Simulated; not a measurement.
Run report: GeH4O2, single-point calculation

GeH4O2, multiplicity 3, computed with wB97X/cc-pVDZ, UKS.

The geometry is that of the parent species in another charge or spin state. The geometry comes from this level: PBE0-D4/def2-TZVP.

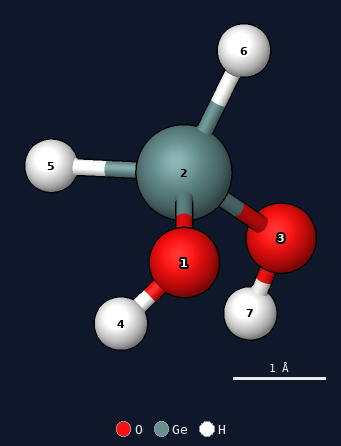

*The input geometry (ball-and-stick view, seen at an oblique angle; atoms are numbered from 1 in the order of the input). Sticks mark near contacts.*

Input:
```yaml
crystal:
  periodic: [false, false, false]
  atoms:
    - symbol: O
      position_ang: [-1.491300, -0.416000, -0.173900]
    - symbol: Ge
      position_ang: [0.023500, 0.377000, 0.305300]
    - symbol: O
      position_ang: [1.347400, -0.798900, 0.400600]
    - symbol: H
      position_ang: [-1.634900, -0.418700, -1.122100]
    - symbol: H
      position_ang: [0.363400, 1.460500, -0.739100]
    - symbol: H
      position_ang: [-0.172500, 0.863100, 1.737300]
    - symbol: H
      position_ang: [1.625600, -1.135200, -0.453800]
basis:
  gaussian: {orbitals: cc-pVDZ}
magnetization: {spin_polarized: true, initial_magnetization: 2}
hamiltonian: {xc: {name: wB97X}}
accuracy: high
output: {orbitals: {seedname: orbitals}}
```

Hardware: 1 thread of Arm Neoverse V2, 24 GiB of memory available, shared host.

Run as:
```bash
dft run run.yaml --threads 1 --pin off --max-ram 3480MiB --events-out events.jsonl --progress --plain --runs-dir runs
```

What the program printed:
```
Functional definition: wB97X
  name "wB97X"
  parameter omega = 0.3/bohr
  parameter cx = 0.157706
  parameter cx1 = 0.726479
  parameter cx2 = 1.04760
  parameter cx3 = -5.70635
  parameter cx4 = 13.2794
  parameter css1 = -4.33879
  parameter css2 = 18.2308
  parameter css3 = -31.7430
  parameter css4 = 17.2901
  parameter cos1 = 2.37031
  parameter cos2 = -11.3995
  parameter cos3 = 6.58405
  parameter cos4 = -3.78132
  exchange = spin_sum(e_x_unif_sr(omega)*poly(b97_u_x, 1 - cx, cx1, cx2, cx3, cx4)) + cx*exact_x_sr(omega)
      + exact_x_lr(omega)
  correlation = spin_sum(e_c_pw_same_spin*poly(b97_u_same, 1, css1, css2, css3, css4))
      + integral(e_c_pw_opposite_spin*poly(b97_u_opposite, 1, cos1, cos2, cos3, cos4))
1673 factors; integrals over basis functions are off by at most 4.6e-9 eV
303 factors; integrals over basis functions are off by at most 2.2e-9 eV
mean field evaluation 1: about -60661.0881 eV, gradient 4.5e1 eV
mean field evaluation 2: about -60653.6236 eV, gradient 6.5e1 eV
mean field evaluation 4: about -60669.4363 eV, gradient 5.8e0 eV
mean field evaluation 8: about -60669.8491 eV, gradient 9.7e-1 eV
mean field evaluation 16: about -60670.1838 eV, gradient 2.9e-1 eV
mean field evaluation 32: about -60670.1922 eV, gradient 1.5e-3 eV
mean field evaluation 64: about -60670.0714 eV, gradient 9.6e-1 eV
mean field -60670.19224892 eV, -2229.5884414143 hartree, gradient 8.5e-8 eV, S^2 2.007995; 6 other end points of the search recorded, 0 dependent functions left out
reference -60670.19224720 eV, -2229.5884413513 hartree; 27, 25 occupied and 48, 50 virtual orbitals, 1673 factors
Total energy: -60670.19224720 eV, -2229.5884413513 hartree
```

Results in brief:

```tsv
quantity	value
outcome	converged
total energy	−2229.588441 hartree
basis functions	75
⟨S²⟩	2.008
SCF solution under orbital rotations	stable
HOMO (either spin)	−3.72 eV
LUMO (either spin)	−4.44 eV
wall time	97 s
peak memory	0.7 GiB
```
